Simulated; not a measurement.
# SiC/MoS2/Mg: a contact from a semiconductor to a metal, part 5 of 6

Aim: where the metal's Fermi level sits in the semiconductor's gap in SiC/MoS2/Mg, and what the stack passes. The semiconductor is SiC zinc blende(111), undoped, with its far face capped by hydrogen, and the metal is Mg hcp(0001), with MoS2 3R layers between them (two layers in the relaxed core). After relaxation the nearest pair at the metal is Mg–S at 2.86 Å, at a slant. The common net has a side of 3.097 Å, which strains the semiconductor by +0.0 %, the layer between by -2.3 % and the metal by -2.9 %, against typed lattice constants near PBE's. The first steps treat the bulk crystals alone.

PBE+D3(BJ) DFT, plane waves, PAW files (the session's first sound run).

So far. Step 4 (Relaxation): The largest force component on a free atom ends at 0.019 eV/Å. At one or more of this run's solves the program warned of density in the dipole ramp over its bound, where dipole, forces and levels can be off. Step 5 (The contact's transmission, atomic planes in the …): The semiconductor's channels close between -1.15 and +0.20 eV.

**6. T(E) from the semiconductor into the metal, atomic planes in the barrier 6, gap between the electrodes 13.87 Å**

Level of this step: PBE DFT, plane waves, PAW files; ballistic transmission by layer matching between semi-infinite leads.

System of this step: SiC/MoS2/Mg. The cell holds 33 atoms: 7 C, 7 Si, 4 S, 2 Mo, 12 Mg and 1 H. Cell: a = 3.097 Å, b = 3.097 Å, c = 72.602 Å, α = 90.0°, β = 90.0°, γ = 120.0°. Regions: left electrode, 14 atoms (7 C and 7 Si); barrier, 6 atoms (4 S and 2 Mo); right electrode, 12 atoms (12 Mg). Vacuum lies along c.

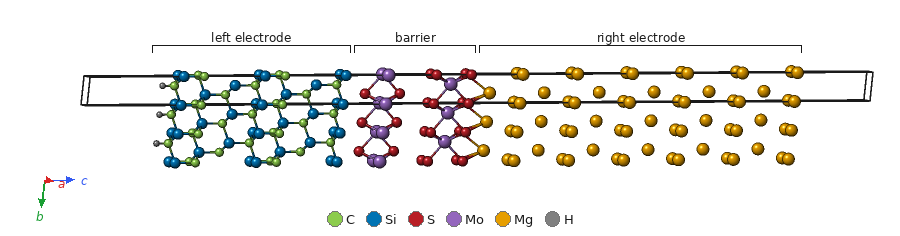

The cell of this step (carbon green, silicon blue, sulfur red, molybdenum purple, magnesium orange, hydrogen grey). Bonds to atoms that aren't drawn are left out. 1×3×1 cells are drawn. Some periodic images of atoms are drawn too.

A thicker layer between them.

input.yaml reads:

```yaml
crystal:
  lattice:
    - [3.097, 0.0, 0.0]
    - [-1.5485, 2.6820806755, 0.0]
    - [0.0, 0.0, 72.6015862875]
  atoms:
    - { symbol: C, position: [0.66666667, 0.33333333, 0.1115678102] }
    - { symbol: Si, position: [0.0, 0.0, 0.1201437721] }
    - { symbol: C, position: [0.0, 0.0, 0.1461036434] }
    - { symbol: Si, position: [0.33333333, 0.66666667, 0.1546796053] }
    - { symbol: C, position: [0.33333333, 0.66666667, 0.1806394766] }
    - { symbol: Si, position: [0.66666667, 0.33333333, 0.1892154385] }
    - { symbol: C, position: [0.66666667, 0.33333333, 0.2151753098] }
    - { symbol: Si, position: [0.0, 0.0, 0.2237512717] }
    - { symbol: C, position: [0.0, 0.0, 0.2497111431] }
    - { symbol: Si, position: [0.33333333, 0.66666667, 0.2582871049] }
    - { symbol: C, position: [0.33333333, 0.66666667, 0.2842469763] }
    - { symbol: Si, position: [0.66666667, 0.33333333, 0.2928229381] }
    - { symbol: C, position: [0.66666667, 0.33333333, 0.3189084068] }
    - { symbol: Si, position: [0.0, 0.0, 0.3270902866] }
    - { symbol: S, position: [0.33333333, 0.66666667, 0.3589616014] }
    - { symbol: Mo, position: [0.0, 0.0, 0.3815372974] }
    - { symbol: S, position: [0.33333333, 0.66666667, 0.4032237879] }
    - { symbol: S, position: [0.0, 0.0, 0.4428995714] }
    - { symbol: Mo, position: [0.66666667, 0.33333333, 0.4646284384] }
    - { symbol: S, position: [0.0, 0.0, 0.48737301] }
    - { symbol: Mg, position: [0.33333333, 0.66666667, 0.5180815891] }
    - { symbol: Mg, position: [0.0, 0.0, 0.5530747336] }
    - { symbol: Mg, position: [0.33333333, 0.66666667, 0.5878577106] }
    - { symbol: Mg, position: [0.0, 0.0, 0.6229383398] }
    - { symbol: Mg, position: [0.33333333, 0.66666667, 0.6580189691] }
    - { symbol: Mg, position: [0.0, 0.0, 0.6930995983] }
    - { symbol: Mg, position: [0.33333333, 0.66666667, 0.7281802276] }
    - { symbol: Mg, position: [0.0, 0.0, 0.7632608569] }
    - { symbol: Mg, position: [0.33333333, 0.66666667, 0.7983414861] }
    - { symbol: Mg, position: [0.0, 0.0, 0.8334221154] }
    - { symbol: Mg, position: [0.33333333, 0.66666667, 0.8685027446] }
    - { symbol: Mg, position: [0.0, 0.0, 0.9035833739] }
    - { symbol: H, position: [0.66666667, 0.33333333, 0.0964166261] }
kpoints:
  mp_grid: { grid: [12, 12, 1] }
scf:
  occupations: { method: fermi_dirac, width: 0.1 }
  max_iter: 150
hamiltonian:
  xc: pbe
efield:
  axis: 3
  dipole_correction: true
output:
  transmission:
    kmesh: [18, 18]
    e_range: [-2.5, 2.5]
    de: 0.05
    leads: [[5, 7], [26, 28]]
  dos: { projected: true, e_range: [-6, 5], de: 0.05 }
  write_potential: true
  write_density: true
  volumetric_format: npy
```

Started as:

```sh
$ dft run input.yaml --threads 4 --pin off --max-ram 10240MiB --backend cpu --events-out ev --progress --plain --runs-dir out
```

Numbers of over 12 decimals in the logs are rounded to 6 here.

What it wrote:

```text
[...]
Crystal: 33 atoms, lattice volume = 603.058 Å³
Basis set: ecut = 420 eV, 11727 PW (Γ)
Bands: 148, of which v1, the nominal top of the filled ones, is band 115 counted from 1 (114 counted from 0)
Symmetry: 6 space group operations
[...]
k-points: 19 of 144 (time reversal used)
[...]
SCF iter   1: F=—  HF=-42835.414101 eV  |F-HF|=—  |Δ(HF+E_count)|=         —  Δρ=6.99e-3  dr2=8.93e1  ethr=1.77e-3  p=-0.048 e·Å  D=-1.44e-2 V/Å  ΔV_dip=1.05 eV  dr2_dipole=8.51e1  V_vac-E_F(+/−)=3.52/2.59 eV  ⟨swp⟩=9.8  Hψ=14804  notcnv=0  defer=113
[...]
SCF iter  22: F=-42835.104807 eV  HF=-42835.104807 eV  |F-HF|=2.99e-8  |Δ(HF+E_count)|=   4.26e-9  Δρ=1.18e-6  dr2=2.57e-8  ethr=4.37e-11  p=-0.031 e·Å  D=-9.21e-3 V/Å  ΔV_dip=0.67 eV  dr2_dipole=1.70e-8  V_vac-E_F(+/−)=3.61/3.04 eV  ⟨swp⟩=16.6  Hψ=11916  notcnv=0
[...]
SCF 1 converged in 22 iterations: F = -42835.104807 eV  dr2 = 2.57e-8
[...]
transmission: 233 of 2294 steps passed
transmission: 461 of 2294 steps passed
[...]
transmission: 2294 of 2294 steps passed
[...]
SCF converged after 22 iterations
Free energy (F): -42835.104807 eV
[...]
Internal energy: -42834.810269 eV  (E = F + TS)
E sigma→0 (E₀):  -42834.957538 eV
Entropy (-TS):   -0.294539 eV (-8.925 meV/atom)
Fermi energy:    6.804731 eV
Dipole field:    D = -0.009310 V/Å  (p = -0.031026 e·Å, saw-weighted, corrected)
Work function:   Φ+ = 3.6111 eV (in doubt: plateau slope 6.1e-1 eV/Å)   Φ− = 3.0331 eV
[...]
--- Band table (eV; the first three rows and the last of 19) ---
  k-point 0: bands = [... 111 lower, 5.6469, 5.6469, 5.9038, 6.0687, 6.7976, 7.7144, 7.9843, 7.9843, ... 29 higher]
  k-point 1: bands = [... 111 lower, 5.3758, 5.5747, 5.9127, 6.0668, 6.8818, 7.6094, 7.9333, 7.9626, ... 29 higher]
  k-point 2: bands = [... 111 lower, 5.3600, 5.4861, 5.5129, 6.2869, 6.9831, 7.2982, 7.5632, 7.8570, ... 29 higher]
  k-point 18: bands = [... 111 lower, 6.6746, 6.7388, 6.7487, 6.7583, 6.9356, 6.9470, 6.9701, 7.2613, ... 29 higher]
--- Transmission ---
  basis      : 73 plane waves across, 62 finite elements along
  points     : 37, standing for a mesh of 18 x 18
[...]
channels       : 0.000000e0 a spin
[...]
slowest decay  : 0.1099 /Å at (0.5000, 0.0000)
[...]
channels       : 7.438272e-1 a spin
[...]
slowest decay  : 0.0163 /Å at (0.2778, 0.0556)
  junction   : crystal 0 to crystal 1, 16.88 to 49.74 Å
    transmission   : 0.000000e0 a spin
[...]
```

The job ended after 3.6 min (4 threads of Arm Neoverse V2, shared host; peak memory 3.1 GiB).

Numbers from this step:

```
free energy                      : -42835.1048 eV
Fermi energy                     : 6.805 eV
potential step in the lower lead : 31.2 meV
potential step in the upper lead : 9.5 meV
```

One spin. Table of transmission, zone mean by energy, zero at the Fermi level:

| energy (eV) | transmission, zone mean |
| --- | --- |
| -2.500 | 0.0510 |
| -2.250 | 0.108 |
| -2.000 | 0.105 |
| -1.500 | 1.4e-4 |
| -1.000 | 0 |
| -0.500 | 0 |
| 0.000 | 0 |
| 0.500 | 4.4e-5 |
| 1.000 | 0.00295 |
| 1.500 | 0.0880 |
| 2.000 | 0.227 |
| 2.500 | 0.0692 |

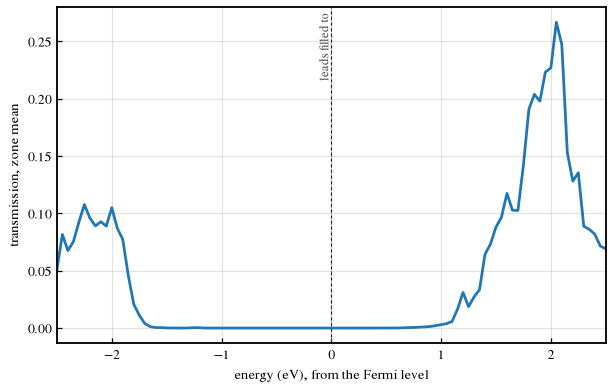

Transmission, zone mean against energy.

One spin. Table of open channels, zone mean by energy, zero at the Fermi level:

| energy (eV) | lower lead | upper lead |
| --- | --- | --- |
| -2.5000 | 1.37 | 0.836 |
| -2.2500 | 1.13 | 0.910 |
| -2.0000 | 0.75 | 0.948 |
| -1.7500 | 0.472 | 0.944 |
| -1.5000 | 0.287 | 1 |
| -1.2500 | 0.0648 | 0.985 |
| -1.0000 | 0 | 0.929 |
| -0.7500 | 0 | 0.929 |
| -0.5000 | 0 | 0.818 |
| -0.2500 | 0 | 0.855 |
| 0.0000 | 0 | 0.744 |
| 0.2500 | 0.00926 | 0.954 |
| 0.5000 | 0.0648 | 0.954 |
| 0.7500 | 0.120 | 1.34 |
| 1.0000 | 0.176 | 1.25 |
| 1.2500 | 0.231 | 1.32 |
| 1.5000 | 0.306 | 1.29 |
| 1.7500 | 0.398 | 1.23 |
| 2.0000 | 0.528 | 1.23 |
| 2.2500 | 0.602 | 1.37 |
| 2.5000 | 0.639 | 1.47 |

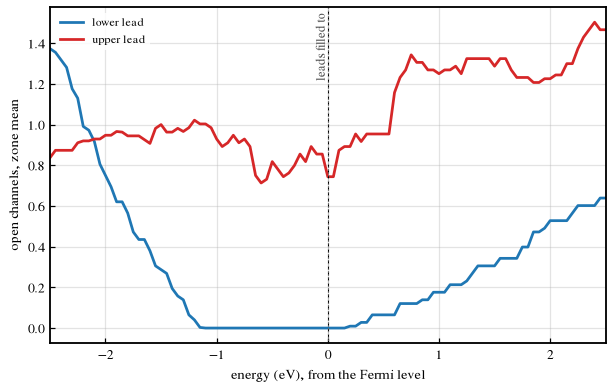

Open channels, zone mean against energy.

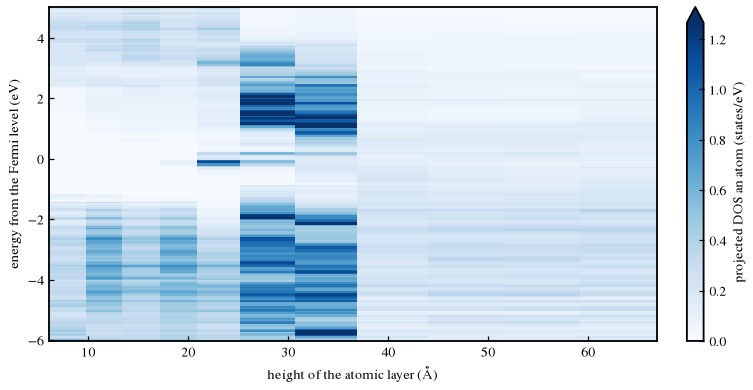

Projected DOS an atom over height of the atomic layer and energy from the Fermi level. Layers: H C Si C Si C Si C Si C Si C Si C Si S Mo S S Mo S Mg Mg Mg Mg Mg Mg Mg Mg Mg Mg Mg Mg; projections on atoms miss part of the total, and the computed bands can run out at the top of the range; a column is the mean of 3 neighbouring layers, the last of those left over.

The semiconductor's channels close between -1.15 and +0.20 eV. In the worse lead the potential repeats within 31 meV, which the program flags as too much for a lead, so a field runs through the lead, as a polar stacking gives, or the lead is short. At one or more of this run's solves the program warned of density in the dipole ramp over its bound, where dipole, forces and levels can be off.

**7. T(E) from the semiconductor into the metal, atomic planes in the barrier 9, gap between the electrodes 19.9 Å**

System of this step: SiC/MoS2/Mg. The cell holds 36 atoms: 7 C, 7 Si, 6 S, 3 Mo, 12 Mg and 1 H. Cell: a = 3.097 Å, b = 3.097 Å, c = 78.634 Å, α = 90.0°, β = 90.0°, γ = 120.0°. Regions: left electrode, 14 atoms (7 C and 7 Si); barrier, 9 atoms (6 S and 3 Mo); right electrode, 12 atoms (12 Mg). Vacuum lies along c.

A thicker layer between them.

input.yaml reads:

```yaml
crystal:
  lattice:
    - [3.097, 0.0, 0.0]
    - [-1.5485, 2.6820806755, 0.0]
    - [0.0, 0.0, 78.6341349306]
  atoms:
    - { symbol: C, position: [0.66666667, 0.33333333, 0.1030086998] }
    - { symbol: Si, position: [0.0, 0.0, 0.1109267425] }
    - { symbol: C, position: [0.0, 0.0, 0.1348950591] }
    - { symbol: Si, position: [0.33333333, 0.66666667, 0.1428131017] }
    - { symbol: C, position: [0.33333333, 0.66666667, 0.1667814183] }
    - { symbol: Si, position: [0.66666667, 0.33333333, 0.1746994609] }
    - { symbol: C, position: [0.66666667, 0.33333333, 0.1986677775] }
    - { symbol: Si, position: [0.0, 0.0, 0.2065858202] }
    - { symbol: C, position: [0.0, 0.0, 0.2305541368] }
    - { symbol: Si, position: [0.33333333, 0.66666667, 0.2384721794] }
    - { symbol: C, position: [0.33333333, 0.66666667, 0.262440496] }
    - { symbol: Si, position: [0.66666667, 0.33333333, 0.2703585387] }
    - { symbol: C, position: [0.66666667, 0.33333333, 0.2944428172] }
    - { symbol: Si, position: [0.0, 0.0, 0.3019970104] }
    - { symbol: S, position: [0.33333333, 0.66666667, 0.3314232642] }
    - { symbol: Mo, position: [0.0, 0.0, 0.3522670281] }
    - { symbol: S, position: [0.33333333, 0.66666667, 0.3722898034] }
    - { symbol: S, position: [0.0, 0.0, 0.408921793] }
    - { symbol: Mo, position: [0.66666667, 0.33333333, 0.4289836938] }
    - { symbol: S, position: [0.0, 0.0, 0.4490064691] }
    - { symbol: S, position: [0.66666667, 0.33333333, 0.4856384588] }
    - { symbol: Mo, position: [0.33333333, 0.66666667, 0.5057003595] }
    - { symbol: S, position: [0.66666667, 0.33333333, 0.5267000434] }
    - { symbol: Mg, position: [0.0, 0.0, 0.5550527628] }
    - { symbol: Mg, position: [0.66666667, 0.33333333, 0.5873613499] }
    - { symbol: Mg, position: [0.0, 0.0, 0.6194758928] }
    - { symbol: Mg, position: [0.66666667, 0.33333333, 0.6518652532] }
    - { symbol: Mg, position: [0.0, 0.0, 0.6842546135] }
    - { symbol: Mg, position: [0.66666667, 0.33333333, 0.7166439739] }
    - { symbol: Mg, position: [0.0, 0.0, 0.7490333342] }
    - { symbol: Mg, position: [0.66666667, 0.33333333, 0.7814226946] }
    - { symbol: Mg, position: [0.0, 0.0, 0.8138120549] }
    - { symbol: Mg, position: [0.66666667, 0.33333333, 0.8462014153] }
    - { symbol: Mg, position: [0.0, 0.0, 0.8785907756] }
    - { symbol: Mg, position: [0.66666667, 0.33333333, 0.910980136] }
    - { symbol: H, position: [0.66666667, 0.33333333, 0.089019864] }
kpoints:
  mp_grid: { grid: [12, 12, 1] }
scf:
  occupations: { method: fermi_dirac, width: 0.1 }
  max_iter: 150
hamiltonian:
  xc: pbe
efield:
  axis: 3
  dipole_correction: true
output:
  transmission:
    kmesh: [18, 18]
    e_range: [-2.5, 2.5]
    de: 0.05
    leads: [[5, 7], [29, 31]]
  dos: { projected: true, e_range: [-6, 5], de: 0.05 }
  write_potential: true
  write_density: true
  volumetric_format: npy
```

What it wrote:

```text
[...]
Crystal: 36 atoms, lattice volume = 653.167 Å³
Basis set: ecut = 420 eV, 12731 PW (Γ)
Bands: 164, of which v1, the nominal top of the filled ones, is band 128 counted from 1 (127 counted from 0)
Symmetry: 6 space group operations
[...]
k-points: 19 of 144 (time reversal used)
[...]
points     : 37, standing for a mesh of 18 x 18
[...]
channels       : 0.000000e0 a spin
[...]
slowest decay  : 0.1101 /Å at (0.5000, 0.0000)
[...]
channels       : 7.438272e-1 a spin
[...]
slowest decay  : 0.0163 /Å at (0.2778, 0.0556)
  junction   : crystal 0 to crystal 1, 16.88 to 55.78 Å
    transmission   : 0.000000e0 a spin
[...]
[key lines of the parts left out:]
SCF converged after 20 iterations
Free energy (F): -49597.758971 eV
Fermi energy:    7.229969 eV
Dipole field:    D = -0.008141 V/Å  (p = -0.029386 e·Å, saw-weighted, corrected)
Work function:   Φ+ = 3.5464 eV (in doubt: plateau slope 8.9e-1 eV/Å)   Φ− = 3.0414 eV (in doubt: plateau slope 2.3e-2 eV/Å)
```

Elapsed: 4.3 min, on 4 threads; peak memory 3.7 GiB; 17 min of CPU time.

The semiconductor's channels close between -1.15 and +0.20 eV. In the worse lead the potential repeats within 32 meV, which the program flags as too much for a lead, so a field runs through the lead, as a polar stacking gives, or the lead is short. At one or more of this run's solves the program warned of density in the dipole ramp over its bound, where dipole, forces and levels can be off.

**8. Side by side**

Times are for 4 threads of Arm Neoverse V2, shared host. The runs compared:

| no. | gap between the electrodes (Å) | potential step in the lower lead (meV) | time | memory (GiB) |
| --- | --- | --- | --- | --- |
| 1 | 7.83 | 28.3 | 2.9 min | 2.7 |
| 2 | 13.87 | 31.2 | 3.6 min | 3.1 |
| 3 | 19.9 | 32 | 4.3 min | 3.7 |

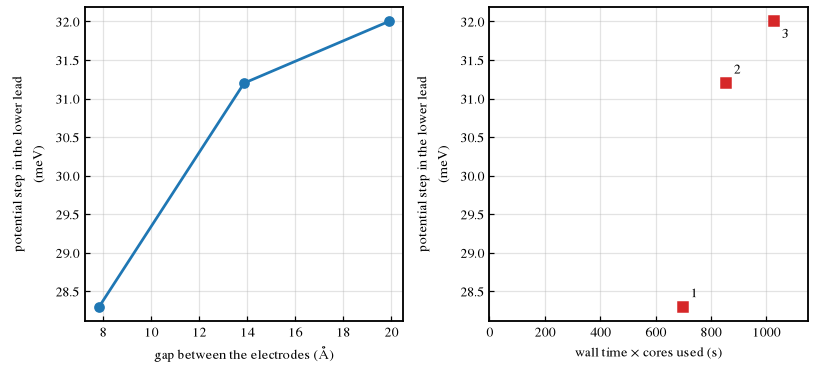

The series as plots; the last panel sets the first result against cost, with the runs numbered as in the table.

The runs together. Table of transmission, zone mean by energy, zero at the Fermi level:

| energy (eV) | 7.83 | 13.87 | 19.9 |
| --- | --- | --- | --- |
| -2.5000 | 0.182 | 0.0510 | 0.0505 |
| -2.2500 | 0.228 | 0.108 | 0.144 |
| -2.2000 | 0.236 | 0.0960 | 0.123 |
| -2.0000 | 0.106 | 0.105 | 0.0454 |
| -1.7500 | 0.0248 | 0.0112 | 0.00811 |
| -1.5000 | 0.00121 | 1.4e-4 | 5.4e-5 |
| -1.2500 | 6.9e-4 | 3.7e-4 | 4.2e-4 |
| -1.0000 | 0 | 0 | 0 |
| -0.7500 | 0 | 0 | 0 |
| -0.5000 | 0 | 0 | 0 |
| -0.2500 | 0 | 0 | 0 |
| 0.0000 | 0 | 0 | 0 |
| 0.2500 | 3.0e-4 | 6.1e-6 | 1.1e-8 |
| 0.5000 | 0.00489 | 4.4e-5 | 1.9e-7 |
| 0.7500 | 0.0259 | 5.3e-4 | 8.0e-6 |
| 1.0000 | 0.0568 | 0.00295 | 1.2e-4 |
| 1.2500 | 0.0785 | 0.0187 | 0.0208 |
| 1.5000 | 0.101 | 0.0880 | 0.0608 |
| 1.7500 | 0.120 | 0.142 | 0.115 |
| 2.0000 | 0.134 | 0.227 | 0.199 |
| 2.0500 | 0.143 | 0.267 | 0.166 |
| 2.1500 | 0.181 | 0.153 | 0.0646 |
| 2.2500 | 0.157 | 0.135 | 0.0632 |
| 2.5000 | 0.151 | 0.0692 | 0.0316 |

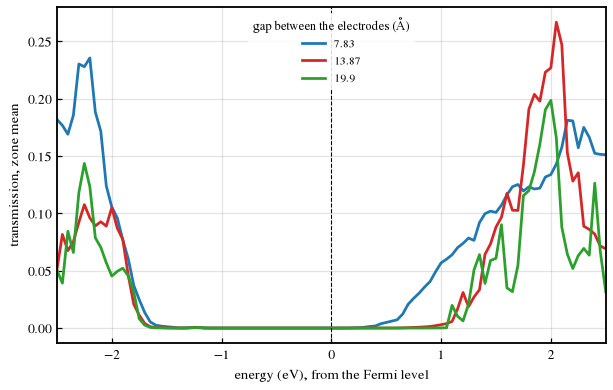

Transmission, zone mean against energy.

(Part 5 of 6 ends here.)

[Logs are printed without paths, hosts, clocks, repeated set-up lines and the standing remarks that a program may print on its own settings, such as how far it seeks lower states.]

[Hosts, paths, dates, database ids (printed as entryN), source tags and the programs' standing remarks are cut or masked in the printed files.]
